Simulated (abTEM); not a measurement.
# How ScAl₃ diffracts electrons along [001]

ScAl₃ in the cubic space group Pm3̄m, with a = 4.104 Å. A parallel beam of 100 keV electrons enters along [001]; the intensities behind ever thicker crystals come from a multislice simulation (abTEM) with the atoms at rest. Each diffracted beam stands for itself alone; its equivalents by symmetry are as strong.

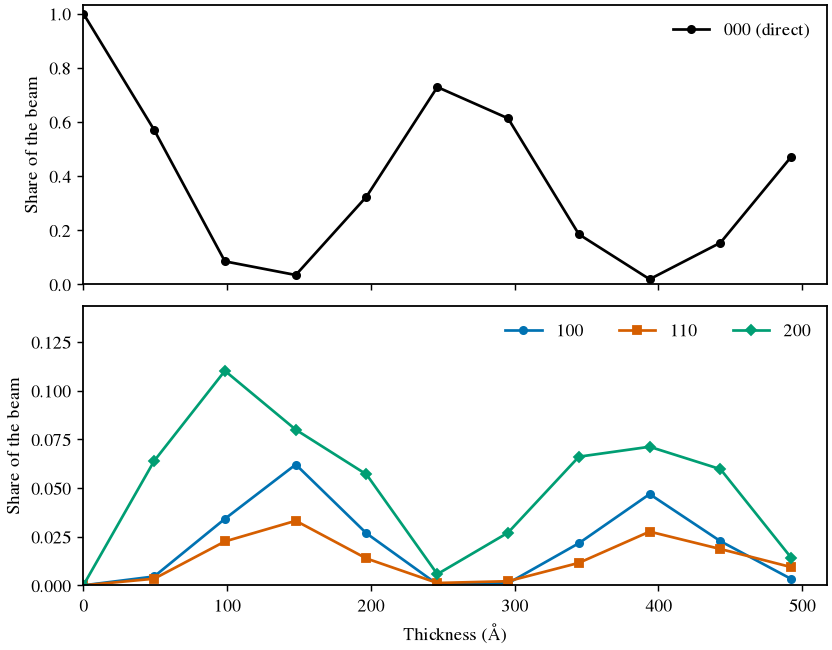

The direct beam falls to 3 % near 148 Å and is back at 73 % near 246 Å. Electrons scatter so strongly that those in the diffracted beams are scattered back again; in thick crystals intensity swings to and fro between the beams. The strongest diffracted beam, 200, reaches 11.0 % at 98 Å. The potential includes the change by bonding. With free atoms instead, the largest difference among the thicknesses shown is on 000 at 345 Å: 22.3 instead of 18.5 %.

Cost of the run (abTEM, diffraction pattern, ScAl3): 16 s of wall time on 1 thread of Arm Neoverse N1, shared host.
